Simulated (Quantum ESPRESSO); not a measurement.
# Dipole at the next field: honeycomb GeS, 1 layer

How the rows were computed: Quantum ESPRESSO 7.5, PBE, GBRV ultrasoft; sawtooth field along the normal with dipole correction, ions clamped, threshold 1e-9 Ry; cell area 10.552 Å².

| field (V/Å) | dipole (e Å a cell) |
| --- | --- |
| 0 | 0.04274 |
| 0.1 | 0.06467 |
| 0.2 | 0.08663 |

To predict: What is the dipole at −0.2 V/Å, and what electrostatic thickness 4πα/A follows from the rows?

By hand: The slope is (0.08663 − (0.04274))/0.2 = 0.2194 e Å²/V, so 4πα/A = 180.95 × 0.2194/10.552 = 3.76 Å. Linear response gives p = 0.04274 + 0.2194 × (−0.2) = −0.00115 e Å; a parabola through the three rows gives −0.00103.

What the calculation gave: p = −0.00137 e Å. The line misses by 0.5 % of the induced dipole and the parabola by 0.8 %. The response is linear over this range.

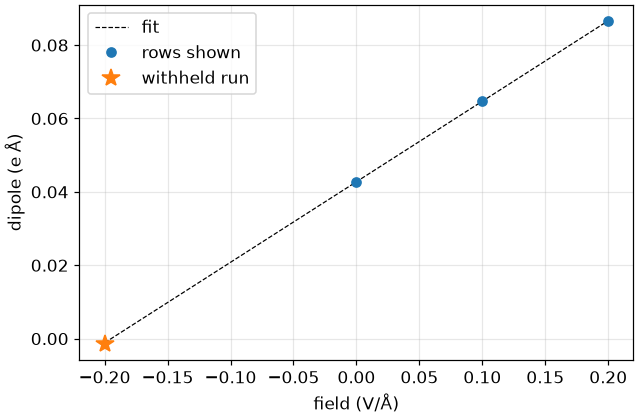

The rows shown, the fit and the withheld run.

**Limits.** Electrons alone respond; local and semilocal functionals tend to overscreen.

Wall times in the study that this comes from, which may hold more runs than are used here (Quantum ESPRESSO's pw.x, SCF, PBE, GeS, 2 atoms, k-mesh 12×12×1, cutoff 40 Ry): 4 runs, 25 to 28 s each, on 4 MPI ranks of Arm Neoverse V2, shared host.
